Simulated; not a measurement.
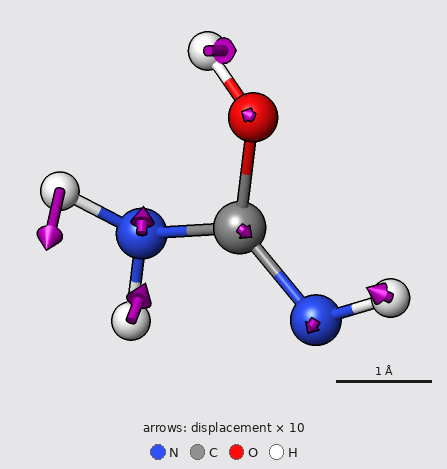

This is a relaxation of CH$_{4}$N$_{2}$O. The starting structure is drawn; purple arrows show the displacements, magnified 10 times. The two geometries are superimposed by the best rigid fit.

Style: ball-and-stick. Shown at a tilt.

It is one of the separated products of a reaction.

Theory: RKS PBE0-D4/def2-TZVP.

Input
```yaml
crystal:
  periodic: [false, false, false]
  atoms:
    - {symbol: N, position_ang: [0.012206, -1.087106, -0.514805]}
    - {symbol: C, position_ang: [-0.182211, 0.170326, -0.488153]}
    - {symbol: O, position_ang: [-0.534317, 0.858038, -1.588547]}
    - {symbol: N, position_ang: [-0.077525, 0.892362, 0.661971]}
    - {symbol: H, position_ang: [0.264285, 0.345408, 1.445870]}
    - {symbol: H, position_ang: [-0.221840, -1.505723, -1.404822]}
    - {symbol: H, position_ang: [-0.927134, 1.700770, -1.336784]}
    - {symbol: H, position_ang: [0.321775, 1.813601, 0.584606]}
basis:
  gaussian: {orbitals: def2-TZVP}
hamiltonian: {xc: pbe0, dispersion: d4}
relax: {f_tol: 0.005, max_steps: 200}
```

> Which element moves most?

Hydrogen: up to 0.092 Å, against 0.033 Å for nitrogen.

> Describe the change and its energy.

The energy falls by 0.035 eV in 6 geometry steps. The largest force component goes from 1.7 to 0.0047 eV/Å. The largest move after the best rigid fit is that of H8, 0.092 Å. By element the largest moves are H 0.092 Å, N 0.033 Å, C 0.018 Å, O 0.016 Å. Near-neighbour distances that change, for instance: C2–N4 1.362 → 1.382 Å, C2–O3 1.345 → 1.357 Å, N1–C2 1.273 → 1.261 Å, N4–H5 1.015 → 1.009 Å. Bond angles that change, for instance: C2–N1–H6 113.1° → 110.4°, O3–C2–N4 116.1° → 113.5°, H5–N4–H8 114.8° → 112.3°. The run took about 28 core-seconds on a shared host.
